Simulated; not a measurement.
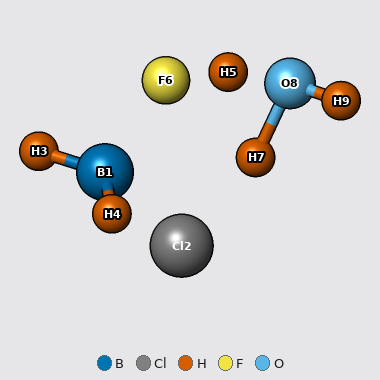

The system is the reacting system BClFH5O (fragments BClH₂ + FH + H₂O where the first distance is long, BFH₂ + ClH + H₂O where the second is long); the picture shows the reference structure. Coordinates scanned: (1) distance H5–O8 (bond that forms); (2) distance H5–F6 (bond that breaks). Relaxed at each point: all other coordinates. The scan uses a 9 × 9 grid. Points are written as (first, second). Energies are in kcal/mol, from a guessed transition structure relaxed with its forming and breaking bonds held. Energies and slopes of some neighbouring points disagree (a jump in structure or state, or too coarse a mesh). The reference is spin-restricted, so regions where a bond is pulled apart into radicals lie too high. All numbers below come from RKS B3LYP-D4/def2-SVP.

Its coordinates:

| atom | x (Å) | y (Å) | z (Å) |
| --- | --- | --- | --- |
| B | -1.4226 | -0.3446 | -0.3110 |
| Cl | 0.1856 | -1.7853 | -0.1138 |
| H | -1.7331 | -0.3831 | -1.4629 |
| H | -2.1119 | -0.5292 | 0.6459 |
| H | 0.5719 | 1.0487 | 0.0315 |
| F | -0.6258 | 1.1083 | -0.0590 |
| H | 1.3920 | -0.5200 | 0.0077 |
| O | 1.7822 | 0.6786 | 0.1541 |
| H | 1.9617 | 0.7265 | 1.1075 |

Range: distance H5–O8 (bond that forms) from 0.873 to 2.073 Å; distance H5–F6 (bond that breaks) from 0.819 to 2.019 Å.

Question: Predict the map.

Answer: The lowest grid point is at (0.962 Å, 2.019 Å), −22.3 kcal/mol from a guessed transition structure relaxed with its forming and breaking bonds held. It lies on the edge of the grid, but the force there points inwards, so the minimum lies inside the range. Some other grid points that lie below all their computed neighbours, which need not make them true minima: (1.085 Å, 1.324 Å) (1.4 kcal/mol higher); (1.378 Å, 1.031 Å) (2.5 kcal/mol higher). The energy also falls towards the edge at (1.711 Å, 2.019 Å) (6.5 kcal/mol above the lowest), where a further well may lie outside the range. The highest grid point, (0.873 Å, 0.819 Å), lies 146.2 kcal/mol above the lowest.

| second ↓, first → | 0.873 | 0.962 | 1.085 | 1.225 | 1.378 | 1.540 | 1.711 | 1.889 | 2.073 |
| --- | --- | --- | --- | --- | --- | --- | --- | --- | --- |
| 2.019 | −15.2 | −22.3 | −16.9 | −1.4 | 18.5 | 36.8 | −15.8 | −15.5 | −14.7 |
| 1.835 | −14.7 | −22.2 | −17.3 | −2.8 | 14.2 | 30.7 | −11.6 | −11.8 | −11.6 |
| 1.657 | −13.1 | −21.3 | −17.8 | −6.7 | 7.8 | 22.4 | 35.5 | −6.8 | −7.3 |
| 1.486 | −8.9 | −19.1 | −19.7 | −11.8 | −0.2 | 12.1 | 23.3 | −0.4 | −1.7 |
| 1.324 | −1.6 | −16.0 | −20.9 | −17.0 | −8.9 | 0.4 | 9.4 | 17.4 | 5.4 |
| 1.171 | 11.1 | −8.4 | −19.1 | −19.2 | −16.6 | −10.7 | −4.3 | 1.7 | 6.9 |
| 1.031 | 35.1 | 8.2 | −10.4 | −18.4 | −19.8 | −17.6 | −14.0 | −10.0 | −6.2 |
| 0.908 | 75.2 | 38.7 | 10.1 | −5.6 | −12.5 | −14.2 | −13.1 | −10.9 | −8.3 |
| 0.819 | 123.9 | 78.1 | 40.3 | 17.8 | 6.4 | 1.8 | 0.9 | 2.0 | 3.8 |

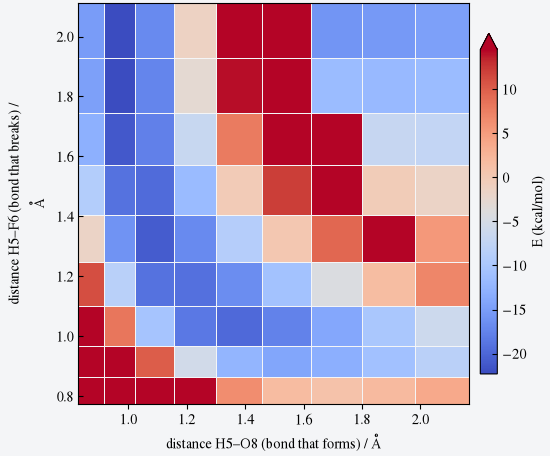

The picture shows one coloured cell a grid point, one colour for all values above the top of the scale.

Each point was launched as `dft run input.yaml --threads 1 --pin off --max-ram 2560MiB --backend cpu --events-out ev --progress --plain --runs-dir out`. The whole map (81 points run) took 34 min on 1 thread of Arm Neoverse V2, on a shared host.
